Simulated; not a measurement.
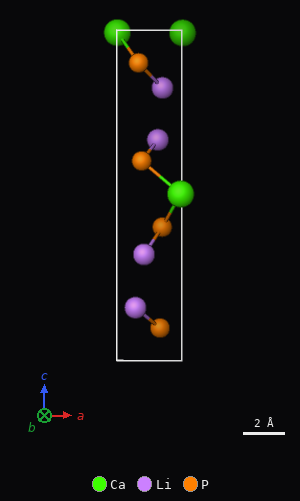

Starting frame of a dynamics run of a 10-atom cell of Li2CaP2. Style: ball-and-stick. Shown: the reduced simulation cell, along the b axis. Bonds to atoms that aren't drawn are left out. Lengths and directions refer to the drawn axes.

The calculation used DFT, PAW plane waves, PBE.

The input:
```yaml
crystal:
  lattice:
    - [1.897895, 3.167751, -0.02409]
    - [-1.856502, 3.143853, -0.002722]
    - [-0.092485, -0.066999, 16.255586]
  atoms:
    - { symbol: Ca, position: [0.021281, 0.981318, 0.495114] }
    - { symbol: Ca, position: [0.987307, 0.011069, 0.007756] }
    - { symbol: Li, position: [0.688428, 0.63173, 0.331601] }
    - { symbol: Li, position: [0.336719, 0.28843, 0.83996] }
    - { symbol: Li, position: [0.626498, 0.702828, 0.174339] }
    - { symbol: Li, position: [0.287314, 0.419178, 0.678742] }
    - { symbol: P, position: [0.26724, 0.383866, 0.395674] }
    - { symbol: P, position: [0.645893, 0.665339, 0.901073] }
    - { symbol: P, position: [0.284084, 0.335479, 0.098926] }
    - { symbol: P, position: [0.633827, 0.698962, 0.595715] }
kpoints:
  mp_grid: { grid: [5, 5, 1] }
magnetization:
  spin_polarized: false
scf:
  occupations: { method: cold, width: 0.15 }
hamiltonian:
  pseudopotentials: { kind: paw }
  xc: pbe
basis:
  ecutwfc: 420
md:
  timestep: 2.0
  n_steps: 20
  ensemble: nvt_langevin
  temperature: 600.0
  initial_velocities: maxwell_boltzmann
  seed: 535520
```

Launched with:
```bash
dft run input.yaml --threads 2 --pin off --max-ram 2560MiB --backend cpu --events-out ev --progress --plain --runs-dir out
```

What does the trajectory do?

The mean temperature in the second half is 1081 K (standard deviation 76 K). That is above the set 600 K, because the structure releases potential energy faster than the thermostat removes it. The potential energy is still drifting at the end, so the run hasn't reached equilibrium. The potential energy in the second half lies on average 96.4 meV per atom below the first frame. The first frame is far from relaxed (forces up to 3.1 eV/Å), so much of the motion is the structure settling. In the second half of the run the atoms are, in the root-mean-square, this far from where they began (common drift taken out): Li 0.40 Å, P 0.29 Å, Ca 0.09 Å. The run lasts only 40 fs, too short to tell vibration from diffusion.

Along the run:

| time (fs) | potential energy (meV/atom) | T (K) |
| --- | --- | --- |
| 0.0 | 0.0 | 540 |
| 4.0 | -0.9 | 524 |
| 8.0 | -16.9 | 671 |
| 12.0 | -39.5 | 857 |
| 16.0 | -62.4 | 930 |
| 20.0 | -79.6 | 1013 |
| 24.0 | -89.5 | 1177 |
| 28.0 | -94.8 | 1099 |
| 32.0 | -99.2 | 1142 |
| 36.0 | -104.4 | 1079 |
| 40.0 | -108.9 | 910 |

The paths of the atoms:

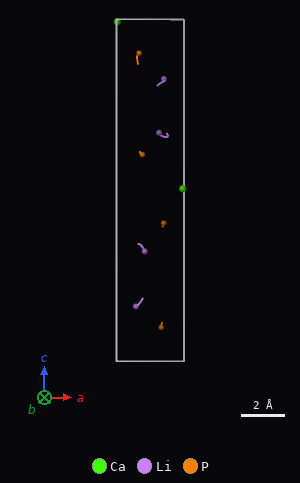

The run took of the order of 50 core-seconds on a shared host.
